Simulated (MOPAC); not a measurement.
**Frequency calculation of CH3CuF3N (part 1 of 2)**

System: CH3CuF3N (Cu(NH3)(CF3)).
Method: PM6-DH+, closed shell, dispersion DH+ (MOPAC 23.2.5).

The geometry was optimised with PM6-DH+.

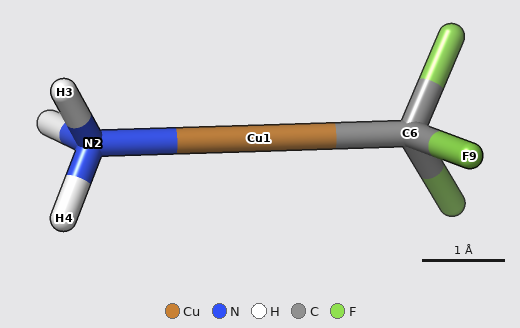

Fig. 1: The structure (stick view, seen at a tilt; atoms are numbered from 1 in the order of the input). Sticks mark near contacts. Bond lengths as drawn: Cu–N 2.06 Å, C–Cu 1.87 Å, C–F 1.35 Å and H–N 1.02 Å.

Input (mol.mop):
```
FORCE LET CHARGE=0 THERMO(200,400,100) PM6-DH+ AUX(PRECISION=9) THREADS=1
CH3CuF3N
[NH3]->[Cu][C](F)(F)F
Cu    -0.009321 1     0.002121 1    -0.004513 1
N     -0.015448 1    -0.020703 1     2.058368 1
H     -0.781313 1     0.514512 1     2.472095 1
H      0.833179 1     0.366388 1     2.475676 1
H     -0.102318 1    -0.957585 1     2.456871 1
C     -0.006016 1     0.016855 1    -1.870044 1
F     -1.089618 1    -0.531452 1    -2.462164 1
F      1.015254 1    -0.641816 1    -2.460620 1
F      0.058373 1     1.236226 1    -2.448546 1
```

Run as:
```bash
mopac mol.mop
```

The program's output:
```
MOPAC v23.2.5
PM6-DH+ CALCULATION RESULTS

 *  PM6-DH+    - CORRECT DISPERSION AND HYDROGEN BOND TERMS USING PM6-DH+
 *
 *
 *
 *                 CHARGE ON SYSTEM = 0
 *
 *
 *
 *  LET        - OVERRIDE SOME SAFETY CHECKS
 *  FORCE      - FORCE CALCULATION SPECIFIED
 *  THREADS=1  - MULTI-THREADING NOT USED
 *  AUX        - OUTPUT AUXILIARY INFORMATION
 *  THERMO     - THERMODYNAMIC QUANTITIES TO BE CALCULATED
FORCE LET CHARGE=0 THERMO(200,400,100) PM6-DH+ AUX(PRECISION=9) THREADS=1
 CH3CuF3N
 [NH3]->[Cu][C](F)(F)F
   ATOM   CHEMICAL          X               Y               Z
  NUMBER   SYMBOL      (ANGSTROMS)     (ANGSTROMS)     (ANGSTROMS)

     1      Cu         -0.00932100  *   0.00212100  *  -0.00451300  *
     2       N         -0.01544800  *  -0.02070300  *   2.05836800  *
     3       H         -0.78131300  *   0.51451200  *   2.47209500  *
     4       H          0.83317900  *   0.36638800  *   2.47567600  *
     5       H         -0.10231800  *  -0.95758500  *   2.45687100  *
     6       C         -0.00601600  *   0.01685500  *  -1.87004400  *
     7       F         -1.08961800  *  -0.53145200  *  -2.46216400  *
     8       F          1.01525400  *  -0.64181600  *  -2.46062000  *
     9       F          0.05837300  *   1.23622600  *  -2.44854600  *

          CARTESIAN COORDINATES

    NO.       ATOM           X           Y           Z

     1        Cu         -0.0093      0.0021     -0.0045
     2         N         -0.0154     -0.0207      2.0584
     3         H         -0.7813      0.5145      2.4721
     4         H          0.8332      0.3664      2.4757
     5         H         -0.1023     -0.9576      2.4569
     6         C         -0.0060      0.0169     -1.8700
     7         F         -1.0896     -0.5315     -2.4622
     8         F          1.0153     -0.6418     -2.4606
     9         F          0.0584      1.2362     -2.4485

 "Third-Generation Hydrogen-Bonding Corrections for Semiempirical QM Methods and Force Fields"

           Empirical Formula: C H3 N Cu F3  =     9 atoms

      MOLECULAR POINT GROUP   :   C3v

      RHF CALCULATION, NO. OF DOUBLY OCCUPIED LEVELS = 22

          *********************************************
          *                                           *
          *                 WARNING                   *
          *                                           *
          *********************************************

          Dispersion parameters missing for Copper

          *********************************************
          *                                           *
          *              END OF WARNING               *
          *                                           *
          *********************************************

          HEAT OF FORMATION =    -134.483407 KCALS/MOLE

          CARTESIAN COORDINATE DERIVATIVES

   NUMBER  ATOM         X            Y            Z

     1      Cu     -0.004013     0.014552    -0.009219
     2       N      0.002433    -0.018443     0.017957
     3       H      0.005720     0.017402     0.009240
     4       H      0.011446    -0.011154    -0.011290
     5       H     -0.021739     0.007585    -0.003969
     6       C     -0.000074     0.005829     0.071888
     7       F      0.052804    -0.051460    -0.087951
     8       F     -0.007437     0.032840     0.010403
     9       F     -0.039142     0.002849     0.002941

 DIPOLE           X         Y         Z       TOTAL
 POINT-CHG.     9.740     0.006    -0.026     9.740
 HYBRID         0.011    -0.001     0.006     0.012
 SUM            9.751     0.005    -0.020     9.751

          GRADIENT NORM =   0.15328

          MOLECULAR WEIGHT =  149.58

          ROTATIONAL CONSTANTS IN CM(-1)

          A =    0.19364454   B =    0.04209643   C =    0.04209626

           PRINCIPAL MOMENTS OF INERTIA IN UNITS OF 10**(-40)*GRAM-CM**2

          A =      144.5574   B =      664.9674   C =      664.9701

          ORIENTATION OF MOLECULE IN FORCE CALCULATION

    NO.       ATOM         X         Y         Z

     1         Cu       0.8412    0.0009   -0.0038
     2          N       2.9042    0.0009   -0.0038
     3          H       3.3142    0.9369   -0.0038
     4          H       3.3147   -0.4675   -0.8139
     5          H       3.3133   -0.4668    0.8074
     6          C      -1.0244   -0.0007    0.0023
     7          F      -1.6072    0.5661    1.0815
     8          F      -1.6107   -1.2172   -0.0422
     9          F      -1.6166    0.6476   -1.0247

    FIRST DERIVATIVES WILL BE USED IN THE CALCULATION OF SECOND DERIVATIVES

          ESTIMATED TIME TO COMPLETE CALCULATION =        0.42 SECONDS

    FOR POINT-GROUP C3v  THERE ARE   6 UNIQUE SYMMETRY FUNCTIONS.

 STEP:   1 TIME =     0.01 SECS, INTEGRAL =      0.01 TIME LEFT: 172799.98
 STEP:   2 TIME =     0.01 SECS, INTEGRAL =      0.02 TIME LEFT: 172799.98
 STEP:   3 TIME =     0.01 SECS, INTEGRAL =      0.02 TIME LEFT: 172799.97
 STEP:   4 TIME =     0.01 SECS, INTEGRAL =      0.03 TIME LEFT: 172799.96
 STEP:   5 TIME =     0.01 SECS, INTEGRAL =      0.04 TIME LEFT: 172799.95
 STEP:   6 TIME =     0.01 SECS, INTEGRAL =      0.05 TIME LEFT: 172799.95
 STEP:   7 TIME =     0.01 SECS, INTEGRAL =      0.05 TIME LEFT: 172799.94
 STEP:   8 TIME =     0.01 SECS, INTEGRAL =      0.06 TIME LEFT: 172799.93
 STEP:   9 TIME =     0.01 SECS, INTEGRAL =      0.07 TIME LEFT: 172799.92
 STEP:  10                       INTEGRAL =      0.07 TIME LEFT: 172799.92
 STEP:  11                       INTEGRAL =      0.07 TIME LEFT: 172799.92
 STEP:  12                       INTEGRAL =      0.07 TIME LEFT: 172799.92
 STEP:  13                       INTEGRAL =      0.07 TIME LEFT: 172799.92
 STEP:  14                       INTEGRAL =      0.07 TIME LEFT: 172799.92
 STEP:  15                       INTEGRAL =      0.07 TIME LEFT: 172799.92
 STEP:  16 TIME =     0.01 SECS, INTEGRAL =      0.08 TIME LEFT: 172799.91
 STEP:  17 TIME =     0.01 SECS, INTEGRAL =      0.09 TIME LEFT: 172799.90
 STEP:  18 TIME =     0.01 SECS, INTEGRAL =      0.10 TIME LEFT: 172799.89
 STEP:  19 TIME =     0.01 SECS, INTEGRAL =      0.11 TIME LEFT: 172799.88
 STEP:  20 TIME =     0.01 SECS, INTEGRAL =      0.12 TIME LEFT: 172799.88
 STEP:  21 TIME =     0.01 SECS, INTEGRAL =      0.13 TIME LEFT: 172799.86
 STEP:  22                       INTEGRAL =      0.13 TIME LEFT: 172799.86
 STEP:  23                       INTEGRAL =      0.13 TIME LEFT: 172799.86
 STEP:  24                       INTEGRAL =      0.13 TIME LEFT: 172799.86
 STEP:  25                       INTEGRAL =      0.13 TIME LEFT: 172799.86
 STEP:  26                       INTEGRAL =      0.13 TIME LEFT: 172799.86
 STEP:  27                       INTEGRAL =      0.13 TIME LEFT: 172799.86

(To convert to Hartree/Bohr^2, multiply by (10^(-21) x N x a0^2)/(4.184 x 627.51) =  0.0642)

           FORCE MATRIX IN MILLIDYNES/ANGSTROM

                 Cu  1       N  2       H  3       H  4       H  5       C  6
 ------------------------------------------------------------------------------
    Cu    1   4.015640
     N    2   0.753491   9.913520
     H    3   0.228661   4.005282   4.557752
     H    4   0.228431   4.005175   0.703217   4.557752
     H    5   0.228981   4.005759   0.703278   0.703217   4.557752
     C    6   2.516029   0.026440   0.014721   0.014720   0.014712  12.592420
     F    7   0.240241   0.040427   0.005809   0.008108   0.006189   5.403279
     F    8   0.240814   0.040706   0.008111   0.006192   0.005815   5.400887
     F    9   0.240376   0.040997   0.006192   0.005815   0.008111   5.399832

                  F  7       F  8       F  9
 ------------------------------------------
     F    7   7.266857
     F    8   1.562012   7.266857
     F    9   1.561794   1.562012   7.266857

          HEAT OF FORMATION =    -134.483407 KCALS/MOLE

          ZERO POINT ENERGY      29.809 KCAL/MOL

           NORMAL COORDINATE ANALYSIS (Total motion = 1 Angstrom)

   Root No.       1         2         3         4         5         6         7         8

                 1 A2      1 E       1 E       2 E       2 E       1 A1      2 A1      3 E

                  25.1      62.6      62.6     178.6     178.6     287.5     407.2     474.5

           1    0.0000    0.0000   -0.0001   -0.0002   -0.0000    0.0577   -0.0838   -0.0000
           2   -0.0000   -0.0615    0.0104    0.0337   -0.0717    0.0000   -0.0001    0.0042
           3   -0.0000   -0.0103   -0.0616   -0.0704   -0.0344   -0.0001    0.0002   -0.0062
           4    0.0000   -0.0000    0.0003    0.0001    0.0000    0.1529    0.2086   -0.0000
           5   -0.0000    0.1417   -0.0249   -0.0102    0.0268    0.0001    0.0001   -0.0000
           6   -0.0000    0.0248    0.1420    0.0263    0.0104   -0.0004   -0.0003   -0.0003
           7    0.0007   -0.1116    0.0192    0.0312   -0.0698    0.1469    0.1888    0.0184
           8   -0.0017    0.1909   -0.0334   -0.0241    0.0577   -0.0003   -0.0008   -0.0083
           9    0.3202    0.0337    0.1911    0.0563    0.0248   -0.0009    0.0002    0.0117
          10   -0.0005    0.0720    0.0879    0.0440    0.0624    0.1469    0.1888    0.0141
          11    0.2781    0.1910   -0.0332   -0.0240    0.0578   -0.0002    0.0009   -0.0083
          12   -0.1587    0.0332    0.1911    0.0565    0.0244    0.0002    0.0003    0.0117
          13   -0.0002    0.0396   -0.1058   -0.0748    0.0075    0.1469    0.1887   -0.0323
          14   -0.2765    0.1906   -0.0335   -0.0241    0.0574    0.0007    0.0001   -0.0083
          15   -0.1615    0.0330    0.1915    0.0568    0.0244   -0.0004   -0.0012    0.0118
          16    0.0000    0.0000   -0.0000    0.0003    0.0001   -0.0371   -0.0191    0.0004
          17    0.0000   -0.0081    0.0016   -0.0635    0.1359   -0.0000    0.0000   -0.1085
          18    0.0000   -0.0016   -0.0081    0.1334    0.0647    0.0001   -0.0000    0.1574
          19   -0.0000    0.0431    0.0531   -0.1386   -0.1995   -0.1019    0.0362    0.0050
          20    0.0114    0.0251   -0.0040   -0.0362    0.0428   -0.0096    0.0087    0.2576
          21   -0.0065    0.0040    0.0253    0.0397    0.0054   -0.0178    0.0163   -0.0436
          22    0.0000   -0.0674    0.0110   -0.1001    0.2221   -0.1019    0.0362    0.0063
          23   -0.0001    0.0253   -0.0040   -0.0140    0.0272    0.0204   -0.0185   -0.1154
          24    0.0131    0.0039    0.0253    0.0554    0.0268    0.0010   -0.0009   -0.2255
          25   -0.0000    0.0242   -0.0639    0.2390   -0.0226   -0.1018    0.0363   -0.0116
          26   -0.0113    0.0255   -0.0040   -0.0113    0.0549   -0.0109    0.0099   -0.0863
          27   -0.0066    0.0041    0.0255    0.0275    0.0303    0.0176   -0.0159    0.1885

   Root No.       9        10        11        12        13        14        15        16

                 3 E       4 E       4 E       3 A1      5 E       5 E       4 A1      5 A1

                 474.5     628.0     628.0     720.7    1191.6    1191.6    1243.4    1406.2

           1    0.0000   -0.0000   -0.0000   -0.0500    0.0000    0.0000   -0.0206   -0.0009
           2    0.0062   -0.0072    0.0034   -0.0000   -0.0001   -0.0003   -0.0000   -0.0000
           3    0.0043   -0.0035   -0.0070    0.0002    0.0003   -0.0001    0.0000    0.0000
           4    0.0000    0.0000    0.0001    0.0104    0.0000    0.0000   -0.0001   -0.0587
           5    0.0004    0.0544   -0.0257    0.0000    0.0007   -0.0008   -0.0000   -0.0000
           6    0.0002    0.0264    0.0530    0.0002    0.0009    0.0008   -0.0001    0.0001
           7    0.0267    0.3844   -0.1796    0.0075   -0.0054   -0.0000    0.0115    0.2910
           8   -0.0116   -0.1230    0.0581   -0.0003    0.0019   -0.0009   -0.0030   -0.1140
           9   -0.0081   -0.0599   -0.1180   -0.0051    0.0010    0.0002    0.0033   -0.0012
          10   -0.0292   -0.3518   -0.2346    0.0075    0.0027    0.0050    0.0114    0.2911
          11   -0.0116   -0.1225    0.0569   -0.0044    0.0005   -0.0002    0.0045    0.0567
          12   -0.0080   -0.0596   -0.1187    0.0030    0.0018    0.0016    0.0007    0.0985
          13    0.0024   -0.0327    0.4134    0.0074    0.0027   -0.0049    0.0115    0.2907
          14   -0.0116   -0.1217    0.0586    0.0047    0.0007   -0.0017   -0.0015    0.0577
          15   -0.0081   -0.0589   -0.1207    0.0026    0.0003    0.0015   -0.0044   -0.0992
          16   -0.0001   -0.0000    0.0000    0.2812   -0.0004    0.0011    0.4664   -0.0015
          17   -0.1576    0.0025   -0.0012    0.0002    0.5126    0.0264    0.0003   -0.0000
          18   -0.1087    0.0012    0.0025   -0.0007   -0.0250    0.5404   -0.0010    0.0000
          19   -0.0114   -0.0006   -0.0004   -0.0069    0.0474    0.0992   -0.0756    0.0003
          20    0.0100    0.0004    0.0010   -0.0982   -0.0510   -0.0963    0.0650   -0.0002
          21   -0.2207    0.0016    0.0007   -0.1860   -0.0822   -0.1744    0.1234   -0.0003
          22    0.0105    0.0007   -0.0003   -0.0066   -0.1055   -0.0063   -0.0758    0.0003
          23   -0.1720    0.0018   -0.0008    0.2101   -0.2118   -0.0114   -0.1392    0.0004
          24    0.1527   -0.0003   -0.0006    0.0078   -0.0010   -0.0047   -0.0050   -0.0000
          25    0.0010   -0.0001    0.0007   -0.0060    0.0583   -0.0937   -0.0762    0.0003
          26    0.2424   -0.0005   -0.0010   -0.1119   -0.0617    0.0927    0.0741   -0.0002
          27    0.1236   -0.0005    0.0016    0.1779    0.0973   -0.1629   -0.1177    0.0003

   Root No.      17        18        19        20        21

                 6 E       6 E       7 E       7 E       6 A1

                1625.9    1625.9    2785.6    2785.6    2868.1

           1   -0.0000   -0.0000    0.0000   -0.0000   -0.0004
           2    0.0000   -0.0001   -0.0001   -0.0000   -0.0000
           3   -0.0001   -0.0000   -0.0000   -0.0001    0.0000
           4   -0.0001   -0.0000    0.0000   -0.0001   -0.0204
           5    0.0184   -0.0333   -0.0437   -0.0011   -0.0000
           6   -0.0338   -0.0181    0.0010   -0.0484    0.0001
           7   -0.0769    0.1431    0.1885    0.0059    0.1023
           8    0.0347   -0.0683    0.4378    0.0140    0.3098
           9    0.3858    0.2032    0.0027   -0.0319    0.0013
          10   -0.0860   -0.1381   -0.0894   -0.1836    0.1019
          11   -0.3433    0.1648    0.0810    0.2248   -0.1535
          12    0.1490   -0.1686    0.1935    0.3639   -0.2692
          13    0.1641   -0.0047   -0.0995    0.1791    0.1031
          14    0.0508    0.3707    0.0946   -0.2229   -0.1562
          15   -0.0605    0.2193   -0.2105    0.3481    0.2673
          16    0.0000   -0.0000   -0.0000    0.0000   -0.0002
          17   -0.0001    0.0002    0.0001    0.0000    0.0000
          18    0.0002    0.0001    0.0000    0.0001   -0.0000
          19    0.0000    0.0000    0.0000    0.0000    0.0000
          20   -0.0000   -0.0000   -0.0000   -0.0000    0.0000
          21   -0.0000   -0.0000    0.0000   -0.0000   -0.0001
          22    0.0000   -0.0000   -0.0000    0.0000    0.0000
          23    0.0000   -0.0001   -0.0000   -0.0000    0.0000
          24    0.0000   -0.0000   -0.0000   -0.0000    0.0001
          25   -0.0000   -0.0000   -0.0000   -0.0000    0.0000
          26    0.0000    0.0000   -0.0000    0.0000   -0.0001
          27   -0.0001    0.0000    0.0000   -0.0000   -0.0000

           MASS-WEIGHTED COORDINATE ANALYSIS (NORMAL COORDINATES)

   Root No.       1         2         3         4         5         6         7         8

                 1 A2      1 E       1 E       2 E       2 E       1 A1      2 A1      3 E

                  25.1      62.6      62.6     178.6     178.6     287.5     407.2     474.5
```

Timing: the MOPAC run behind this (9 atoms in its input) took 0.16 s (wall time) on one thread of Arm Neoverse N1. The host was shared with other jobs, which can slow a run.
